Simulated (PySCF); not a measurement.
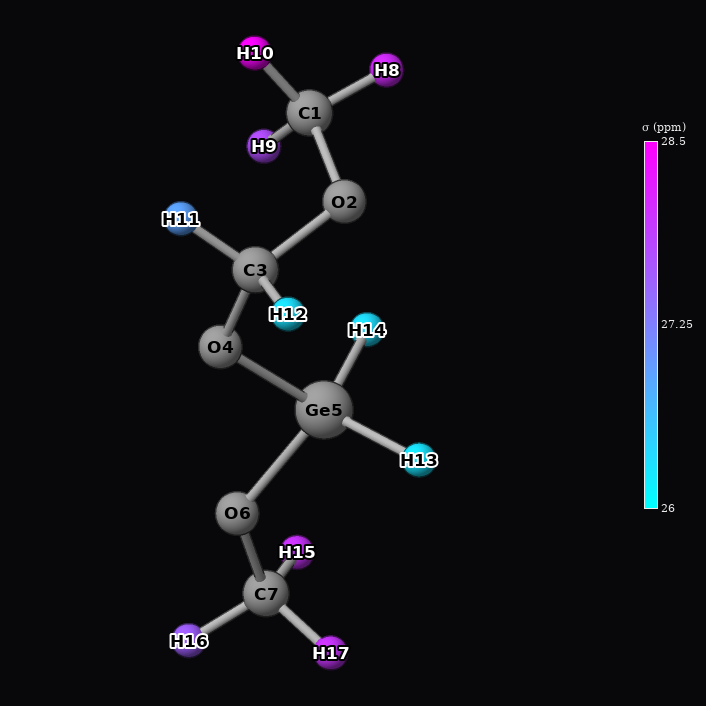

Atoms are coloured by their isotropic NMR shieldings (H only, the others grey). Geometry: an end point of a reaction path computed with GFN2-xTB. Properties computed with GIAO PBE0/pcSseg-1 NMR shielding, non-relativistic, gas phase (PySCF 2.14.0).

Give the isotropic NMR shieldings of the H atoms atom by atom.

```
atom  σ (ppm)
  H8    28.07
  H9    27.75
 H10    28.46
 H11    26.90
 H12    26.29
 H13    26.26
 H14    26.32
 H15    27.99
 H16    27.56
 H17    27.97
```

The PBE0/pcSseg-1 NMR shielding run behind this (17 atoms in its input) took 21 s on one thread of AMD EPYC 9R14, with a peak memory of 0.97 GiB. The host was shared with other jobs, which can slow a run.
